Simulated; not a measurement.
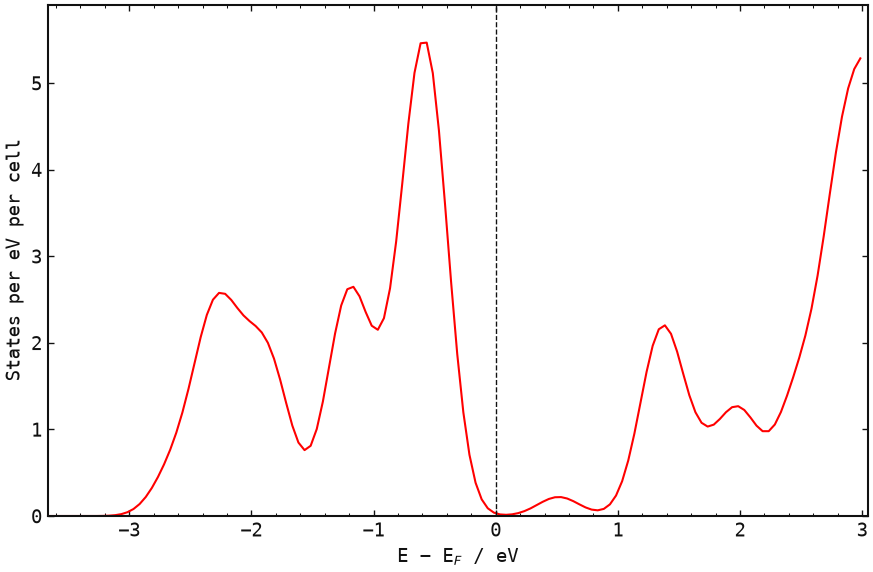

Density of states. Energies are counted from the Fermi level, put mid-gap where there is a gap. The curve is built from the levels of the k mesh with Gaussians 0.4 eV wide, which also blur the band edges.

Calculation on Ca2Si, space group Fm-3m, 3 atoms in the cell, antifluorite type; a = 5.06 Å, b = 5.06 Å, c = 5.06 Å, α = 60.00°, β = 60.00°, γ = 60.00°.

Computed with an electronic-structure code: DFT, HSE06, plane waves, PAW, no spin polarisation, 4×4×4 k mesh.

> Is there a gap at the Fermi level, and how wide?

There is a gap; over the k points computed it is 1.03 eV.

> How wide is the upper valence band?

The upper group of valence states starts about 2.1 eV under the valence-band top (which lies at −0.5 eV on this axis), with a gap beneath it; it holds about 6 electrons a cell.

Timing: the HSE06 single point behind this (3 atoms in its input) took 5.9 s of wall time on 4 threads (processor not recorded). The program was a development build.
